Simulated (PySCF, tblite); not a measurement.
# C7H14AsB: geometry, infrared bands and NMR shifts

What infrared bands and NMR shifts should C7H14AsB (`C=C(B[AsH2])C/C=C\CC`) show?

Computed with tblite 0.8.0 and PySCF 2.14.0, with density-fitted response routines of our own, on a single molecule in the gas phase. Atoms count from 0, in the outputs and in this text.

## Step 1: Starting geometry

23 atoms, charge 0, multiplicity 1; geometry from: force field or distance geometry start.

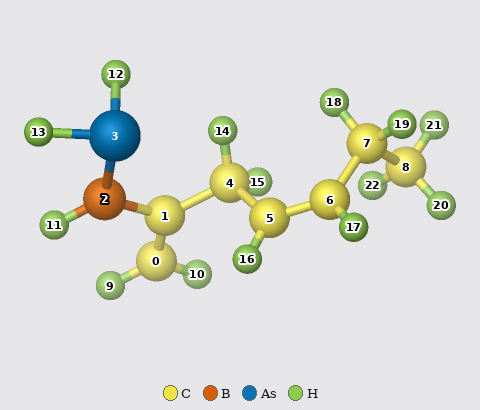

The starting geometry (carbon yellow, boron orange, arsenic blue, hydrogen green), atoms numbered; sticks join atoms by distance.

## Step 2: Optimising the geometry with GFN2-xTB

The job: settings as JSON, then the geometry in Å.

```
{"job": {"kind": "relax", "xc": "GFN2-xTB", "basis": "xTB"}, "charge": 0, "multiplicity": 1}
C      1.728500    -2.313200     0.318500
C      1.602400    -0.979900     0.477800
B      2.923300    -0.116300     0.660400
As     2.841600     1.935200     0.755100
C      0.246500    -0.328100     0.454100
C     -0.067600     0.178500    -0.943400
C     -1.210200     0.801700    -1.271100
C     -2.349900     1.030000    -0.309400
C     -3.301400    -0.171000    -0.307400
H      2.685400    -2.802100     0.327300
H      0.837000    -2.931100     0.169600
H      3.969000    -0.641500     0.678100
H      2.279500     1.887100     2.233900
H      4.332800     2.011300     1.239200
H      0.220100     0.527500     1.168600
H     -0.535700    -1.048700     0.776800
H      0.686000     0.062700    -1.718100
H     -1.334400     1.140000    -2.289500
H     -1.993400     1.233700     0.721000
H     -2.915100     1.923900    -0.641800
H     -3.719000    -0.330300    -1.323200
H     -4.151800     0.036300     0.385100
H     -2.778200    -1.078900     0.042100
```

Started as:

```console
$ OMP_NUM_THREADS=1 python probes_run.py task.json out
```

One launch serves the whole session: the jobs run in the order shown.

The program printed:

```text
step      E/eV     max force
  0    -697.56520    1.205
  1    -697.66005    0.876
  2    -697.71545    0.474
  3    -697.74159    0.257
  4    -697.75008    0.267
  5    -697.75563    0.237
  6    -697.76217    0.176
  7    -697.76533    0.138
  8    -697.76710    0.081
  9    -697.76825    0.108
 10    -697.76930    0.100
 11    -697.77025    0.069
 12    -697.77127    0.081
 13    -697.77244    0.093
 14    -697.77384    0.098
 15    -697.77542    0.094
 16    -697.77715    0.090
 17    -697.77895    0.092
 18    -697.78074    0.091
 19    -697.78243    0.084
 20    -697.78401    0.085
 21    -697.78556    0.094
 22    -697.78721    0.097
 23    -697.78903    0.085
 24    -697.79097    0.105
 25    -697.79304    0.098
 26    -697.79531    0.135
 27    -697.79772    0.135
 28    -697.79987    0.099
 29    -697.80142    0.084
 30    -697.80257    0.071
 31    -697.80370    0.069
 32    -697.80483    0.073
 33    -697.80572    0.066
 34    -697.80634    0.047
 35    -697.80692    0.057
 36    -697.80773    0.066
 37    -697.80883    0.094
 38    -697.81009    0.084
 39    -697.81135    0.099
 40    -697.81263    0.116
 41    -697.81408    0.117
 42    -697.81570    0.105
 43    -697.81728    0.085
 44    -697.81871    0.077
 45    -697.82007    0.103
 46    -697.82126    0.101
 47    -697.82252    0.075
 48    -697.82364    0.071
 49    -697.82462    0.062
 50    -697.82545    0.067
 51    -697.82641    0.066
 52    -697.82721    0.068
 53    -697.82804    0.079
 54    -697.82899    0.075
 55    -697.83003    0.065
 56    -697.83088    0.048
 57    -697.83149    0.046
 58    -697.83200    0.050
 59    -697.83257    0.051
 60    -697.83322    0.054
 61    -697.83387    0.052
 62    -697.83446    0.050
 63    -697.83500    0.043
 64    -697.83551    0.057
 65    -697.83606    0.052
 66    -697.83668    0.054
 67    -697.83737    0.056
 68    -697.83794    0.052
 69    -697.83875    0.072
 70    -697.83960    0.077
 71    -697.84052    0.075
 72    -697.84142    0.068
 73    -697.84228    0.082
 74    -697.84309    0.077
 75    -697.84380    0.073
 76    -697.84437    0.052
 77    -697.84481    0.046
 78    -697.84516    0.038
 79    -697.84545    0.036
 80    -697.84571    0.035
 81    -697.84606    0.041
 82    -697.84643    0.037
 83    -697.84681    0.043
 84    -697.84724    0.047
 85    -697.84780    0.053
 86    -697.84868    0.072
 87    -697.84995    0.077
 88    -697.85130    0.065
 89    -697.85217    0.062
 90    -697.85258    0.051
 91    -697.85299    0.050
 92    -697.85337    0.036
 93    -697.85373    0.037
 94    -697.85393    0.027
 95    -697.85415    0.030
 96    -697.85438    0.036
 97    -697.85462    0.045
 98    -697.85481    0.032
 99    -697.85495    0.028
100    -697.85510    0.030
101    -697.85525    0.037
102    -697.85541    0.042
103    -697.85554    0.026
104    -697.85566    0.022
105    -697.85577    0.023
106    -697.85587    0.026
107    -697.85595    0.024
108    -697.85602    0.019
109    -697.85609    0.019
110    -697.85616    0.023
111    -697.85622    0.021
112    -697.85628    0.019
113    -697.85635    0.022
114    -697.85644    0.032
115    -697.85656    0.032
116    -697.85669    0.024
117    -697.85682    0.022
118    -697.85693    0.023
119    -697.85705    0.034
120    -697.85716    0.028
121    -697.85726    0.028
122    -697.85734    0.021
123    -697.85743    0.023
124    -697.85752    0.029
125    -697.85762    0.023
126    -697.85772    0.023
127    -697.85781    0.018
128    -697.85791    0.024
129    -697.85806    0.029
130    -697.85827    0.043
131    -697.85853    0.058
132    -697.85879    0.054
133    -697.85900    0.031
134    -697.85918    0.028
135    -697.85933    0.027
136    -697.85947    0.027
137    -697.85961    0.031
138    -697.85978    0.033
139    -697.85999    0.031
140    -697.86024    0.043
141    -697.86056    0.048
142    -697.86099    0.048
143    -697.86159    0.063
144    -697.86220    0.056
145    -697.86277    0.064
146    -697.86327    0.064
147    -697.86387    0.052
148    -697.86432    0.048
149    -697.86480    0.042
150    -697.86521    0.039
151    -697.86551    0.045
152    -697.86576    0.039
153    -697.86601    0.029
154    -697.86626    0.033
155    -697.86641    0.030
156    -697.86656    0.029
157    -697.86674    0.029
158    -697.86696    0.037
159    -697.86714    0.031
160    -697.86734    0.033
161    -697.86751    0.044
162    -697.86784    0.067
163    -697.86818    0.068
164    -697.86866    0.049
165    -697.86885    0.051
166    -697.86915    0.037
167    -697.86950    0.091
168    -697.86984    0.037
169    -697.87015    0.033
170    -697.87071    0.075
171    -697.87110    0.037
172    -697.87138    0.035
173    -697.87166    0.066
174    -697.87204    0.047
175    -697.87236    0.036
176    -697.87294    0.043
177    -697.87336    0.047
178    -697.87373    0.035
179    -697.87399    0.046
180    -697.87433    0.042
181    -697.87481    0.036
182    -697.87516    0.044
183    -697.87562    0.048
184    -697.87586    0.069
185    -697.87626    0.041
186    -697.87658    0.054
187    -697.87702    0.051
188    -697.87768    0.047
189    -697.87813    0.043
190    -697.87870    0.043
191    -697.87897    0.035
192    -697.87913    0.025
193    -697.87929    0.033
194    -697.87952    0.036
195    -697.87984    0.039
196    -697.88012    0.038
197    -697.88047    0.036
198    -697.88094    0.037
199    -697.88139    0.039
200    -697.88177    0.044
201    -697.88209    0.036
202    -697.88244    0.043
203    -697.88287    0.051
204    -697.88332    0.055
205    -697.88381    0.066
206    -697.88449    0.070
207    -697.88553    0.066
208    -697.88684    0.075
209    -697.88821    0.090
210    -697.88883    0.128
211    -697.89000    0.096
212    -697.89175    0.079
213    -697.89401    0.091
214    -697.89602    0.147
215    -697.89827    0.103
216    -697.90025    0.137
217    -697.90305    0.112
218    -697.90564    0.086
219    -697.90772    0.132
220    -697.90899    0.137
221    -697.91078    0.104
222    -697.91192    0.084
223    -697.91351    0.087
224    -697.91557    0.095
225    -697.91672    0.065
226    -697.91768    0.070
227    -697.91892    0.071
228    -697.91993    0.080
229    -697.92047    0.075
230    -697.92107    0.066
231    -697.92162    0.045
232    -697.92203    0.030
233    -697.92228    0.029
234    -697.92259    0.042
235    -697.92304    0.048
236    -697.92332    0.037
237    -697.92356    0.040
238    -697.92384    0.048
239    -697.92431    0.050
240    -697.92486    0.046
241    -697.92542    0.049
242    -697.92592    0.059
243    -697.92640    0.053
244    -697.92680    0.046
245    -697.92719    0.047
246    -697.92753    0.034
247    -697.92802    0.059
248    -697.92849    0.078
249    -697.92914    0.060
250    -697.92959    0.051
251    -697.92988    0.041
252    -697.93010    0.033
253    -697.93035    0.041
254    -697.93060    0.055
255    -697.93083    0.058
256    -697.93104    0.034
257    -697.93124    0.027
258    -697.93142    0.026
259    -697.93158    0.027
260    -697.93173    0.036
261    -697.93187    0.034
262    -697.93203    0.018
263    -697.93211    0.017
264    -697.93220    0.017
265    -697.93227    0.020
266    -697.93234    0.021
267    -697.93241    0.018
268    -697.93246    0.016
269    -697.93250    0.017
270    -697.93253    0.014
271    -697.93257    0.013
272    -697.93261    0.016
273    -697.93264    0.015
274    -697.93266    0.010
275    -697.93268    0.007
```

Along the way: (not every step is listed)

| step | energy from step 0 (eV) | largest force (eV/Å) |
| --- | --- | --- |
| 0 | 0.0000 | 1.2052 |
| 1 | -0.0948 | 0.8759 |
| 2 | -0.1503 | 0.4740 |
| 3 | -0.1764 | 0.2568 |
| 4 | -0.1849 | 0.2674 |
| 5 | -0.1904 | 0.2366 |
| 6 | -0.1970 | 0.1763 |
| 7 | -0.2001 | 0.1376 |
| 8 | -0.2019 | 0.0810 |
| 34 | -0.2411 | 0.0473 |
| 60 | -0.2680 | 0.0541 |
| 86 | -0.2835 | 0.0721 |
| 112 | -0.2911 | 0.0193 |
| 138 | -0.2946 | 0.0330 |
| 164 | -0.3035 | 0.0491 |
| 190 | -0.3135 | 0.0429 |
| 216 | -0.3351 | 0.1365 |
| 242 | -0.3607 | 0.0587 |
| 268 | -0.3673 | 0.0164 |
| 270 | -0.3673 | 0.0145 |
| 271 | -0.3674 | 0.0135 |
| 272 | -0.3674 | 0.0161 |
| 273 | -0.3674 | 0.0149 |
| 274 | -0.3675 | 0.0102 |
| 275 | -0.3675 | 0.0073 |

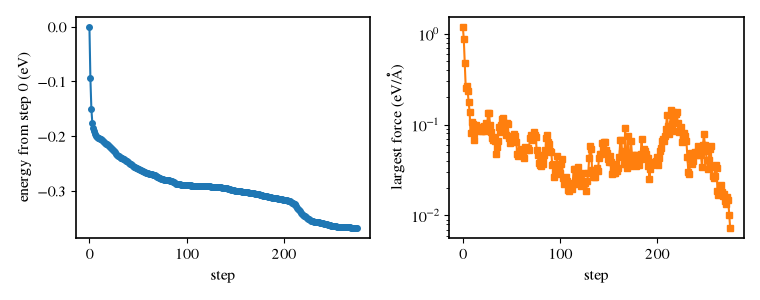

Energy and largest force along the relaxation.

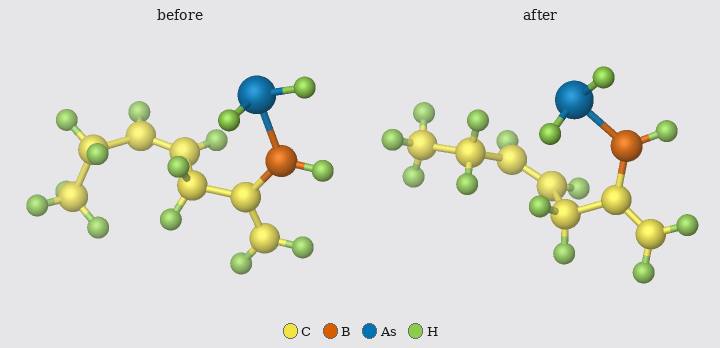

The geometry before (left) and after (right).

Distances of close pairs at the start and the end, largest changes first:

| bond | before (Å) | after (Å) | change (Å) |
| --- | --- | --- | --- |
| As3–H12 | 1.583 | 1.503 | -0.080 |
| As3–H13 | 1.570 | 1.500 | -0.070 |
| B2–As3 | 2.055 | 1.991 | -0.064 |
| C1–B2 | 1.589 | 1.548 | -0.040 |
| C8–H21 | 1.116 | 1.088 | -0.029 |
| C8–H20 | 1.110 | 1.088 | -0.022 |
| C4–H14 | 1.115 | 1.094 | -0.021 |
| C4–C5 | 1.519 | 1.500 | -0.019 |

The end geometry stands in the next job.

## Step 3: Infrared spectrum with GFN2-xTB

The job: settings as JSON, then the geometry in Å.

```
{"job": {"kind": "ir", "xc": "GFN2-xTB", "basis": "xTB"}, "charge": 0, "multiplicity": 1}
C      2.570185    -2.224772     0.828482
C      1.839853    -1.146959     0.526749
B      2.502664     0.227896     0.265668
As     1.553229     1.951204     0.569868
C      0.330946    -1.250466     0.494196
C     -0.172738    -0.826660    -0.853837
C     -1.107611     0.077969    -1.110393
C     -1.899184     0.868876    -0.113765
C     -3.290641     1.203296    -0.641600
H      3.647247    -2.185946     0.853931
H      2.127110    -3.175807     1.088510
H      3.587150     0.245441    -0.188084
H      0.980227     1.594390     1.912477
H      2.718003     2.629603     1.228245
H     -0.085328    -0.605995     1.273415
H      0.020965    -2.282208     0.690397
H      0.303839    -1.339720    -1.681193
H     -1.357657     0.282912    -2.144128
H     -1.992499     0.318730     0.824067
H     -1.364617     1.806076     0.101042
H     -3.223015     1.783891    -1.558883
H     -3.846786     1.783495     0.091130
H     -3.846095     0.291740    -0.852729
```

The program printed:

```text
mode    cm-1     km/mol
  1     -35.2      0.07
  2      33.2      0.46
  3      64.3      0.23
  4      68.2      1.39
  5     108.1      0.39
  6     142.9      0.42
  7     175.2      0.27
  8     215.9      0.34
  9     229.8      0.40
 10     290.4      1.20
 11     307.1      0.10
 12     399.0      1.49
 13     419.6      2.74
 14     455.4     11.95
 15     505.3     18.98
 16     566.1     11.81
 17     584.4     12.19
 18     670.2     12.50
 19     701.5     17.32
 20     734.5      8.84
 21     744.6     40.27
 22     824.9      4.71
 23     855.4      1.18
 24     910.6     16.17
 25     915.7      2.87
 26     930.6      0.64
 27     940.1     16.87
 28     975.7      6.90
 29    1010.9    243.39
 30    1040.7      4.55
 31    1050.0     35.92
 32    1073.8      3.57
 33    1093.3      3.33
 34    1123.4      1.16
 35    1157.9      2.57
 36    1239.7      1.44
 37    1248.2     14.47
 38    1265.5      5.77
 39    1274.7      0.17
 40    1315.7      3.37
 41    1375.5     13.89
 42    1413.2      1.42
 43    1416.5      1.34
 44    1445.3      3.54
 45    1456.2      3.21
 46    1503.6      2.84
 47    1505.5      2.91
 48    1634.0     17.10
 49    1719.9      3.96
 50    1891.6    627.37
 51    1913.6    760.19
 52    2584.1    148.11
 53    2865.6     43.98
 54    2932.1     46.74
 55    2948.9     23.90
 56    2981.2     24.96
 57    3030.7     40.73
 58    3031.5     24.98
 59    3034.9     15.68
 60    3039.4     35.37
 61    3050.2     90.14
 62    3060.3     42.26
 63    3103.2     43.61
```

The strongest bands and the atoms that carry them (share of the mass-weighted mode):

| cm⁻¹ | km/mol | atoms |
| --- | --- | --- |
| 1011 | 243.4 | H12 46 %, H13 45 % |
| 1892 | 627.4 | H12 97 % |
| 1914 | 760.2 | H13 97 % |
| 2584 | 148.1 | H11 92 % |
| 2866 | 44.0 | H19 93 % |
| 2932 | 46.7 | H15 88 % |
| 3050 | 90.1 | H17 65 %, H16 23 % |
| 3103 | 43.6 | H9 87 % |

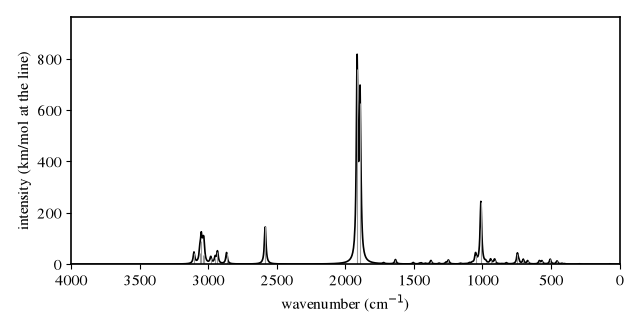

The infrared spectrum from these modes, unscaled. Lines are broadened to a width of 14 cm⁻¹ (Lorentzian).

## Step 4: Shielding tensors: PBE0/pcSseg-1

Same as in step 3 but for these lines:

```diff
@@ -1,2 +1,2 @@
-{"job": {"kind": "ir", "xc": "GFN2-xTB", "basis": "xTB"}, "charge": 0, "multiplicity": 1}
+{"job": {"kind": "nmr", "xc": "PBE0", "basis": "pcSseg-1"}, "charge": 0, "multiplicity": 1}
 C      2.570185    -2.224772     0.828482
```

Method: GIAO PBE0/pcSseg-1 NMR shielding, non-relativistic, gas phase.

The program printed:

```text
coarse grid: 83384 points
cycle   1  E = -2534.8499446407  dE =  4.606e-02  |g| = 7.830e-01  |ddm| = 4.288e+00
cycle   2  E = -2534.8480962087  dE =  1.848e-03  |g| = 6.368e-01  |ddm| = 9.292e-01
cycle   3  E = -2534.9104545680  dE = -6.236e-02  |g| = 1.364e-01  |ddm| = 6.311e-01
cycle   4  E = -2534.9140763639  dE = -3.622e-03  |g| = 6.812e-02  |ddm| = 1.805e-01
cycle   5  E = -2534.9152540309  dE = -1.178e-03  |g| = 1.215e-02  |ddm| = 6.188e-02
cycle   6  E = -2534.9152933919  dE = -3.936e-05  |g| = 3.598e-03  |ddm| = 1.574e-02
cycle   7  E = -2534.9152965023  dE = -3.110e-06  |g| = 1.202e-03  |ddm| = 3.975e-03
final grid: 177952 points
cycle   8  E = -2534.9153066217  dE =  4.748e-07  |g| = 1.944e-03  |ddm| = 4.042e-03
cycle   9  E = -2534.9153047036  dE =  1.918e-06  |g| = 3.355e-03  |ddm| = 4.543e-03
cycle  10  E = -2534.9153075988  dE = -2.895e-06  |g| = 1.997e-04  |ddm| = 2.849e-03
cycle  11  E = -2534.9153076091  dE = -1.030e-08  |g| = 4.366e-05  |ddm| = 2.041e-04
cycle  12  E = -2534.9153076096  dE = -4.384e-10  |g| = 1.241e-05  |ddm| = 4.435e-05
converged SCF energy = -2534.9153076096

GIAO shielding tensors (ppm)
atom      isotropic    diamagn.    paramagn.     s11        s22        s33       span
  0 C       48.002     250.700    -202.698    -49.792     48.387    145.412    195.204
  1 C       19.689     260.299    -240.610    -99.344     -9.975    168.387    267.731
  2 B        5.782     190.738    -184.956    -94.458     -8.421    120.224    214.682
  3 As    1787.496    2878.320   -1090.824   1643.186   1764.639   1954.664    311.478
  4 C      143.840     248.801    -104.961    125.845    142.221    163.454     37.608
  5 C       49.859     259.339    -209.480    -62.737     65.352    146.961    209.698
  6 C       43.901     258.025    -214.124    -64.194     55.061    140.836    205.030
  7 C      160.581     249.589     -89.008    147.478    164.826    169.439     21.962
  8 C      170.644     244.456     -73.812    157.824    167.458    186.649     28.824
  9 H       25.869      28.729      -2.861     23.139     24.529     29.938      6.798
 10 H       25.509      30.777      -5.268     21.691     25.272     29.564      7.873
 11 H       22.684      30.123      -7.438     14.835     25.419     27.799     12.964
 12 H       28.764      31.346      -2.581     21.533     25.826     38.934     17.400
 13 H       28.778      29.077      -0.299     21.260     23.358     41.717     20.457
 14 H       27.831      34.708      -6.877     26.600     27.052     29.841      3.240
 15 H       28.901      33.691      -4.790     24.866     27.935     33.903      9.037
 16 H       26.346      34.254      -7.908     23.447     26.578     29.013      5.567
 17 H       26.231      34.347      -8.116     23.823     25.567     29.304      5.482
 18 H       29.343      33.767      -4.425     24.450     30.671     32.907      8.457
 19 H       29.187      32.550      -3.363     22.612     28.664     36.286     13.674
 20 H       30.576      28.379       2.196     26.481     28.662     36.584     10.102
 21 H       30.411      27.107       3.305     25.748     28.029     37.457     11.710
 22 H       30.649      28.293       2.356     26.303     28.659     36.986     10.683
```

It took 3.2 min on 1 thread of AMD EPYC, shared host; peak memory 1.1 GiB.

Shifts follow as δ = σ(reference) − σ, with reference shieldings (ppm) from runs at the same level and on the same kind of geometry: ¹H TMS 31.72, ¹³C TMS 186.9, ¹¹B BF3·OEt2 100.1, ⁷⁵As AsH3 1989. The references are single molecules in the gas phase. Shifts against hydride references such as AlH4− lie on their own scale. Atoms listed in one row are averaged.

| atoms | environment | σ (ppm) | δ (ppm) |
| --- | --- | --- | --- |
| C1 | fully substituted alkene carbon | 19.7 | 167.2 |
| C6 | alkene CH | 43.9 | 143.0 |
| C0 | terminal =CH2 carbon | 48.0 | 138.9 |
| C5 | alkene CH | 49.9 | 137.1 |
| C4 | allylic sp3 CH2 | 143.8 | 43.1 |
| C7 | allylic sp3 CH2 | 160.6 | 26.3 |
| C8 | methyl carbon | 170.6 | 16.3 |
| H11 | hydrogen on a boron bonded to C, As | 22.68 | 9.03 |
| H10 | hydrogen on a terminal =CH2 carbon | 25.51 | 6.21 |
| H9 | hydrogen on a terminal =CH2 carbon | 25.87 | 5.85 |
| H17 | hydrogen on an alkene CH | 26.23 | 5.49 |
| H16 | hydrogen on an alkene CH | 26.35 | 5.37 |
| H14, H15 | hydrogen on an allylic sp3 CH2 | 28.37 | 3.35 |
| H12, H13 | hydrogen on an arsenic bonded to B | 28.77 | 2.95 |
| H18, H19 | hydrogen on an allylic sp3 CH2 | 29.26 | 2.45 |
| H20, H21, H22 | hydrogen on a methyl carbon | 30.55 | 1.17 |
| B2 | boron bonded to C, As, H | 5.8 | 94.3 |
| As3 | arsenic bonded to B, 2 H | 1787 | 201 |

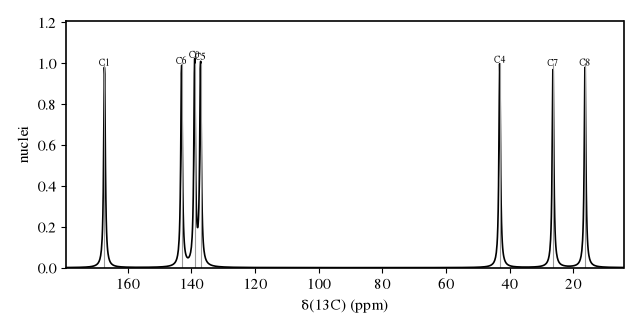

¹³C lines at the computed shifts, without couplings. Lines are broadened to a width of 0.60 ppm (Lorentzian).

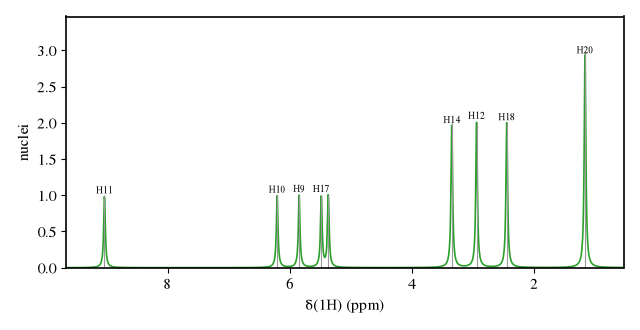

¹H lines at the computed shifts, without couplings. Lines are broadened to a width of 0.03 ppm (Lorentzian).

Charges from the same density, by scheme (e):

| atoms | Mulliken | IAO | Hirshfeld | ESP fit |
| --- | --- | --- | --- | --- |
| C0 | -0.07 | -0.26 | -0.07 | -0.39 |
| C1 | -0.49 | -0.09 | -0.06 | -0.11 |
| B2 | 0.33 | -0.07 | 0.08 | 0.24 |
| As3 | -0.27 | 0.12 | 0.07 | -0.16 |
| C4 | -0.09 | -0.26 | -0.07 | -0.02 |
| C5 | -0.19 | -0.16 | -0.05 | -0.13 |
| C6 | -0.16 | -0.15 | -0.04 | -0.45 |
| C7 | -0.26 | -0.26 | -0.07 | 0.45 |
| C8 | -0.27 | -0.41 | -0.12 | -0.50 |

IAO charges:

C0 -0.26; C1 -0.09; B2 -0.07; As3 0.12; C4 -0.26; C5 -0.16; C6 -0.15; C7 -0.26; C8 -0.41; H9 0.15; H10 0.15; H11 0.02; H12 -0.02; H13 -0.02; H14 0.14; H15 0.14; H16 0.14; H17 0.14; H18 0.14; H19 0.14; H20 0.14; H21 0.14; H22 0.14

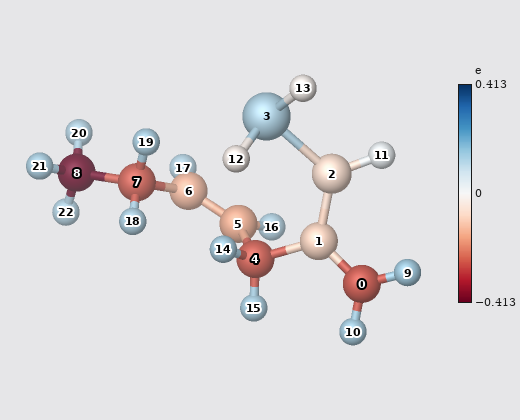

IAO charges, as colours on the atoms.

Mayer bond orders: C0–C1 1.92, C1–B2 0.98, B2–As3 1.08, C1–C4 1.02, C4–C5 1.02, C5–C6 1.95, C6–C7 1.02, C7–C8 1.06.

## Step 5: Summary of results

| quantity | value |
| --- | --- |
| strongest single infrared mode (GFN2-xTB) | 1914 cm⁻¹, 760 km/mol |
| zero-point energy (GFN2-xTB) | 115.2 kcal/mol |
| ¹³C shifts against TMS (PBE0/pcSseg-1) | 167.2, 143.0, 138.9, 137.1, 43.1, 26.3, 16.3 ppm |
| ¹H shifts against TMS (PBE0/pcSseg-1, means over atoms taken as alike) | 9.03, 6.21, 5.85, 5.49, 5.37, 3.35, 2.95, 2.45, 1.17 ppm |
| ¹¹B shifts against BF3·OEt2 (PBE0/pcSseg-1) | 94.3 ppm |
| ⁷⁵As shifts against AsH3 (PBE0/pcSseg-1) | 201 ppm |

What this shows: Over 275 steps the energy fell by 0.367 eV; of the close pairs, As3–H12 changed most, 1.583 to 1.503 Å. The lowest mode is imaginary (35i cm⁻¹), so the xTB geometry is not a minimum. The strongest single mode, at 1914 cm⁻¹, moves mainly H13. Unscaled tight-binding wavenumbers are off by several per cent, some by more. Its intensities can rank the bands wrongly. At PBE0/pcSseg-1: The largest span, 311 ppm, is at As3, where the paramagnetic term is -1091 ppm. Spin-orbit coupling is left out, which matters for shieldings and couplings at and beside the heavy atoms.
